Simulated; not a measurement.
# Calculations on CH4F2OSi2

### Relaxation

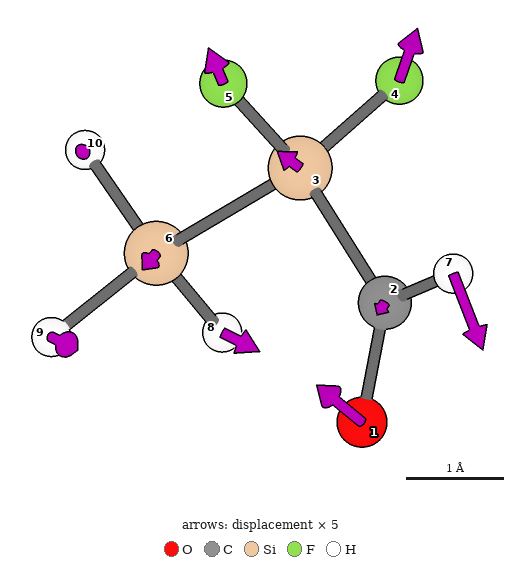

A relaxation of CH4F2OSi2. The starting structure is drawn; purple arrows show the displacements, magnified 5 times. The two geometries are superimposed by the best rigid fit.

A ball-and-stick model, seen from a free direction.

The run was meant to prepare an end point of a later path (torsion) calculation, from a guessed geometry; whether the relaxed structure still is that end point isn't judged here.

Computed with RKS PBE-D4/def2-SVP.

The input:
```yaml
crystal:
  periodic: [false, false, false]
  atoms:
    - { symbol: O, position_ang: [1.2918, -1.7812, -0.8843] }
    - { symbol: C, position_ang: [0.767, -0.8056, -1.5322] }
    - { symbol: Si, position_ang: [-0.2528, 0.5264, -0.689] }
    - { symbol: F, position_ang: [-1.6146, 0.5959, -1.335] }
    - { symbol: F, position_ang: [0.4823, 1.9431, -0.9557] }
    - { symbol: Si, position_ang: [-0.3555, 0.1063, 1.5769] }
    - { symbol: H, position_ang: [0.9223, -0.686, -2.6146] }
    - { symbol: H, position_ang: [-1.0006, -1.1851, 1.8615] }
    - { symbol: H, position_ang: [0.987, 0.0875, 2.277] }
    - { symbol: H, position_ang: [-1.1439, 1.1476, 2.2984] }
basis:
  gaussian: { orbitals: def2-SVP }
hamiltonian:
  xc: pbe
  dispersion: d4
relax:
  f_tol: 0.015
  max_steps: 40
output:
  orbitals: {}
```

Command:
```bash
dft run input.yaml --threads 2 --pin off --max-ram 3072MiB --backend cpu --events-out ev --progress --plain --runs-dir out
```

What did the optimiser do to the structure, and how much energy did it gain?

H7 moves most after the best rigid fit: 0.17 Å. Largest moves by element: H 0.17 Å, O 0.15 Å, F 0.13 Å, Si 0.06 Å, C 0.03 Å. Some distances before and after: Si3–F4 1.509 → 1.638 Å, O1–C2 1.283 → 1.221 Å, C2–Si3 1.878 → 1.939 Å, Si3–Si6 2.307 → 2.349 Å. Among the angles between lasting bonds that change: Si3–C2–H7 116.2° → 122.8°, O1–C2–Si3 122.3° → 116.5°, Si3–Si6–H9 114.6° → 109.1°. Over 7 accepted moves (8 points after the start) the energy falls by 0.586 eV. Largest force component: 5.1 eV/Å at the start, 0.011 eV/Å at the end. The line search rejected the trial step at point 4 of the run, counted from 0.

### Relaxation

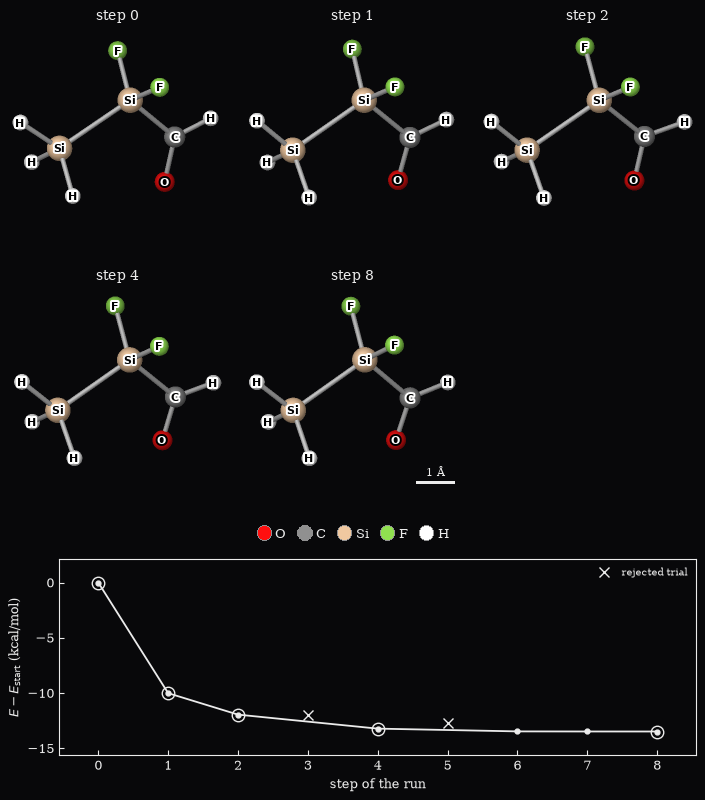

Frames of a relaxation of CH4F2OSi2, marked on the history of the run. The picture is a ball-and-stick view, seen at a tilt.

The run was meant to prepare an end point of a later path (torsion) calculation, from a guessed geometry; whether the relaxed structure still is that end point isn't judged here.

Level of theory: RKS PBE-D4/def2-SVP. Set-up: no spin polarisation; force threshold 0.015 eV/Å; at most 40 steps.

Question: Describe the path.

Answer: An H atom moves most after the best rigid fit: 0.16 Å. Largest moves by element: H 0.16 Å, O 0.14 Å, F 0.13 Å, Si 0.06 Å, C 0.03 Å. Near-neighbour distances that change, for instance: F–Si 1.509 → 1.638 Å, C–O 1.283 → 1.221 Å, C–Si 1.878 → 1.938 Å, Si–Si 2.307 → 2.350 Å. Among the angles between lasting bonds that change: Si–C–H 116.2° → 122.8°, O–C–Si 122.3° → 116.4°, Si–Si–H 114.6° → 109.3°. The energy falls by 13.5 kcal/mol in 6 accepted moves (8 points after the start). The largest force component goes from 5.1 to 0.0081 eV/Å. The line search rejected the trial steps at points 3, 5 of the run, counted from 0. From step 0 to 1: the O atom moves most (0.08 Å), energy −10.0 kcal/mol. From step 1 to 2: an H atom moves most (0.10 Å), energy −1.94 kcal/mol. From step 2 to 4: an H atom moves most (0.08 Å), energy −1.27 kcal/mol. From step 4 to 8: the O atom moves most (0.06 Å), energy −0.26 kcal/mol.

```csv
step,"E − E(0), kcal/mol","largest force component, eV/Å",note
0,0.00,5.1037,
1,-10.01,2.7312,
2,-11.95,1.2149,
3,-11.94,0.5790,rejected
4,-13.22,0.3950,
5,-12.75,0.5875,rejected
6,-13.47,0.0589,
7,-13.48,0.0304,
8,-13.48,0.0081,
```

### Path

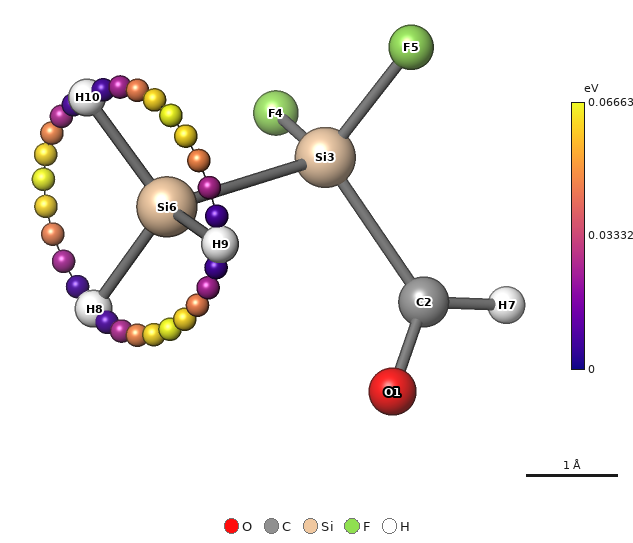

A search for the minimum-energy path of CH₄F₂OSi₂ by the nudged elastic band. Images are numbered from 0 (start) to 10 (end). The start is drawn whole; smaller spheres mark the moving atoms (H) in the later images, joined by lines and coloured by the energy of the image relative to the start. A ball-and-stick model, seen at a tilt.

Method: RKS PBE-D4/def2-SVP. Settings: 9 movable images; climbing image; force threshold 0.05 eV/Å; iteration limit 60; starting path through a guess of the saddle point.

Question: Describe the path and its energy.

Answer: The motion is a rotation about the Si3–Si6 bond by about 120°. No bond forms or breaks between the ends. Bond angles that change up to the highest image, for instance: C2–Si3–Si6 107.3° → 111.6°, Si3–C2–H7 122.8° → 119.4°. The two ends have the same energy, and the highest point, image 5, lies 0.067 eV above the start. The band converged in 7 iterations, with a climbing image at the top.

Wall times: PBE-D4/def2-SVP relaxation (2 runs, 10 atoms), 37 to 38 s each; PBE-D4/def2-SVP vibrational analysis, 2 min; PBE-D4/def2-SVP path search (10 atoms), 3.9 min. They ran on 2 threads of Arm Neoverse N1. Each time covers all that its run computed. The hosts were shared, so the times are rough. The program was a development build.
